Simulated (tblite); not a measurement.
## Run report: C$_{4}$H$_{9}$N (charge +1), energy and gradient calculation

C$_{4}$H$_{9}$N, charge +1, multiplicity 2, computed with GFN2-xTB, R-SCC (tblite 0.8.0).

The geometry is that of the parent species in another charge or spin state. The geometry comes from this level: PBE0-D4/def2-TZVP.

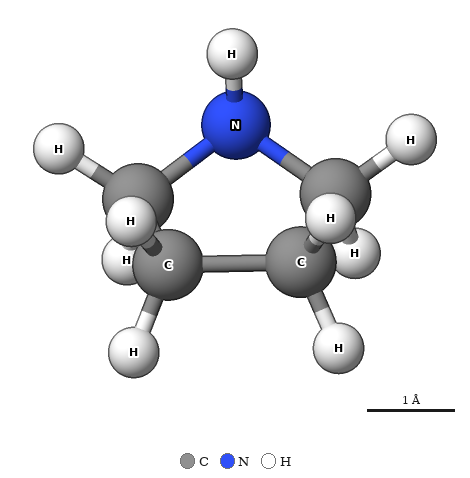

**Figure 1.** The input geometry (ball-and-stick view, seen at a tilt). Bond lengths as drawn: C–C 1.54 Å, C–H 1.09 to 1.10 Å, C–N 1.46 Å and H–N 1.01 Å.

The input (job.py)
```python
# GFN2-xTB energy and gradient
import json
import numpy as np
from tblite.interface import Calculator

symbols = ["C", "C", "C", "N", "C", "H", "H", "H", "H", "H", "H", "H", "H", "H"]
numbers = np.array([6, 6, 6, 7, 6, 1, 1, 1, 1, 1, 1, 1, 1, 1])
positions = np.array([  # bohr
    [-1.694555, 1.374851, 0.444388],
    [0.056333, -0.129654, 2.222110],
    [2.033572, -1.306065, 0.441686],
    [0.895900, -1.406561, -2.063638],
    [-0.586269, 0.909752, -2.206520],
    [-3.631354, 0.668755, 0.556165],
    [-1.756557, 3.383687, 0.911906],
    [-0.998286, -1.605870, 3.207772],
    [0.926457, 1.058568, 3.667410],
    [3.707813, -0.092162, 0.340491],
    [2.667027, -3.176762, 1.035419],
    [-0.289298, -2.910499, -2.148808],
    [0.687048, 2.458175, -2.723606],
    [-2.017850, 0.773805, -3.684777],
])

calc = Calculator("GFN2-xTB", numbers, positions, charge=1, uhf=1)
calc.set("verbosity", 0)
calc.set("accuracy", 0.1)
wfn = calc.singlepoint()

print(f"E(total): {wfn.get('energy') * 627.5095:.8f} kcal/mol")
eps = np.atleast_2d(wfn.get("orbital-energies")) * 27.211386
occ = np.atleast_2d(wfn.get("orbital-occupations"))
filled = occ.sum(axis=0) if eps.shape[0] == 1 else occ[0]
homo = np.nonzero(filled > 0.5)[0].max()
print("  MO   occupation   energy/eV")
for i in range(max(0, homo - 4), min(eps.shape[1], homo + 5)):
    print(f"{i + 1:4d} {filled[i]:10.4f} {eps[0, i]:12.4f}")
mu = wfn.get("dipole") * 2.541746
print(f"|mu|: {np.linalg.norm(mu):.4f} D, components " + " ".join(f"{c:.4f}" for c in mu))
q = wfn.get("charges")
g = wfn.get("gradient")
print("atom     charge      dE/dx        dE/dy        dE/dz   (Eh/bohr)")
for i, s in enumerate(symbols):
    print(f"{s:<2}{i + 1:<3} {q[i]:9.4f} {g[i, 0]:12.7f} {g[i, 1]:12.7f} {g[i, 2]:12.7f}")
print(f"gradient norm {np.linalg.norm(g):.6f} Eh/bohr")
out = {k: np.asarray(wfn.get(k)).tolist() for k in ("energy", "gradient", "charges", "dipole", "orbital-energies", "orbital-occupations")}
out.update(symbols=symbols, positions=(positions * 0.529177210903).tolist())
json.dump(out, open("results.json", "w"))
```

Run on 1 thread of Arm Neoverse V1, 24 GiB of memory available, shared host.

Launch command:
```bash
python job.py
```

The program's output
```
E(total): -9772.50937117 kcal/mol
  MO   occupation   energy/eV
  11     2.0000     -18.0653
  12     2.0000     -17.8601
  13     2.0000     -17.7090
  14     1.7743     -16.8694
  15     1.2257     -16.8057
  16     0.0000      -5.0185
  17     0.0000      -4.6127
  18     0.0000      -3.2016
  19     0.0000      -3.1596
|mu|: 0.8491 D, components -0.1226 -0.6896 -0.4800
atom     charge      dE/dx        dE/dy        dE/dz   (Eh/bohr)
C 1     -0.0690   -0.0080419    0.0007335   -0.0008808
C 2     -0.0689   -0.0008348   -0.0051956    0.0059400
C 3     -0.0223   -0.0012859    0.0112016    0.0094180
N 4     -0.0515    0.0212119   -0.0249324   -0.0416559
C 5     -0.0224   -0.0001907    0.0107769    0.0098674
H 6      0.1185    0.0004992   -0.0011421    0.0015798
H 7      0.1200    0.0003072    0.0013023    0.0004167
H 8      0.1180   -0.0016080    0.0006855   -0.0007415
H 9      0.1199    0.0004868    0.0011251    0.0008453
H 10     0.1475   -0.0008895   -0.0013009   -0.0003078
H 11     0.1131   -0.0008917   -0.0000305    0.0003017
H 12     0.2353   -0.0074320    0.0086061    0.0145822
H 13     0.1483   -0.0008448   -0.0014114   -0.0001565
H 14     0.1135   -0.0004857   -0.0004181    0.0007913
gradient norm 0.061042 Eh/bohr
```

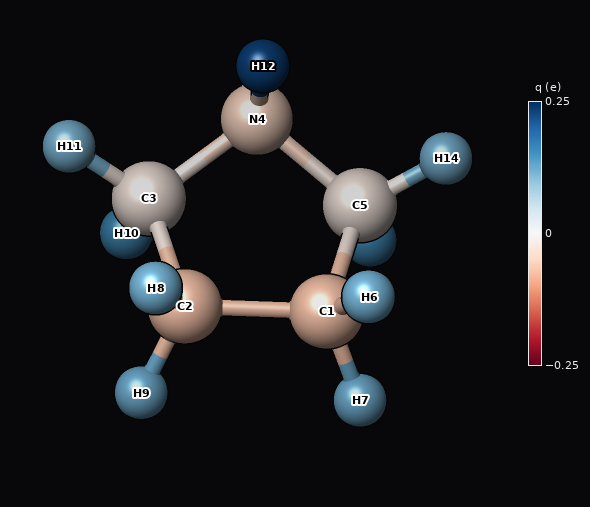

**Figure 2.** Mulliken charges, as the colour of each atom (ball-and-stick view, seen at a tilt; atoms are numbered from 1 in the order of the input). By element: C −0.07 to −0.02, N −0.05 and H +0.11 to +0.24 e.

Key numbers

- outcome: converged
- total energy: −15.573484 hartree
- basis functions: 29
- largest force: 2.724 eV/Å
- peak memory: 0.072 GiB

Remarks

Further notes kept with the run: no spin polarisation.

Timing: the tblite run behind this (14 atoms in its input) took 0.16 s on one thread of Arm Neoverse V1. The machine was shared, so the time is rough.
